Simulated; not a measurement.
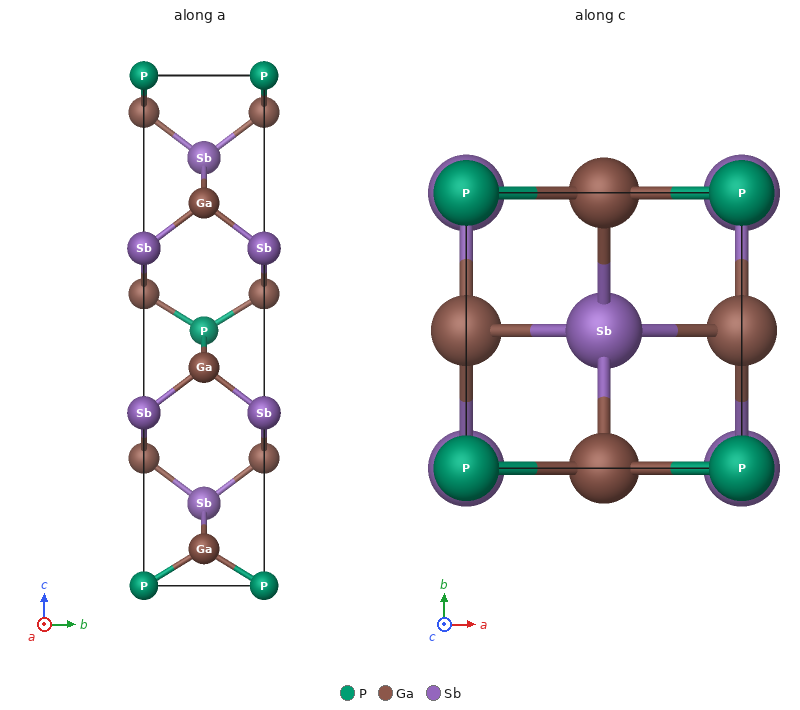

Crystal structure, ball-and-stick style, seen along the a axis and along the c axis. The conventional unit cell is outlined; an atom on or near a face, edge or corner is repeated at each equivalent position.

Ga$_{3}$Sb$_{2}$P, space group I-4m2 (No. 119), a = 4.18 Å, b = 4.18 Å, c = 17.73 Å, α = 90.00°, β = 90.00°, γ = 90.00°.

Electronic-structure method: unnamed code, difference of finished runs, DFT, HSE06, plane waves, PAW. Parameters: a kinetic-energy cutoff of 420 eV.

Does it come out as a metal, or with a gap?

A semiconductor at this level, with a gap of 0.80 eV.

The model was built from a structure type filled with these elements by a generator (whether the compound takes this form wasn't checked). Earlier steps of the study may have refined or changed the cell and positions. The program was used for an electronic-structure calculation on it.
